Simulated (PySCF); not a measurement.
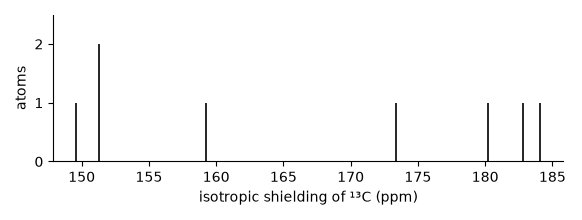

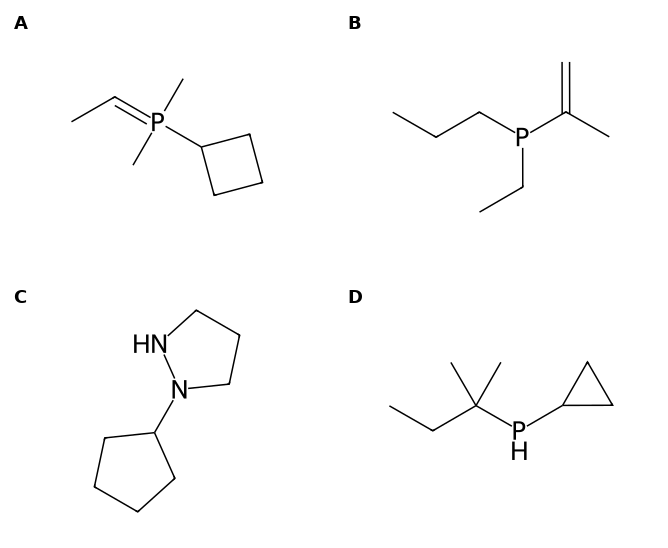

The sticks are computed shieldings of one of the molecules, for one fixed geometry (GFN2-xTB) with near-equal lines merged to their mean. Low shielding means a high chemical shift. Method: GIAO PBE0/pcSseg-1 NMR shielding, non-relativistic, gas phase (PySCF 2.14.0).

Which molecule gives this pattern?

D, `CCC(C)(C)PC1CC1`. Its 8 C atoms give lines at 149.6, 151.3 (2 atoms), 159.2, 173.4, 180.2, 182.8, 184.1 ppm.

The geometry is semi-empirical. Around P such bond lengths and angles can be off by a tenth of an ångström or more and by several degrees, and values that hang on the shape move with them.

Time and hardware: 4 timed runs behind this (PBE0/pcSseg-1 NMR shielding; inputs of 26 atoms) needed 2.5 to 3 min of wall time each, on one thread (processor not recorded).
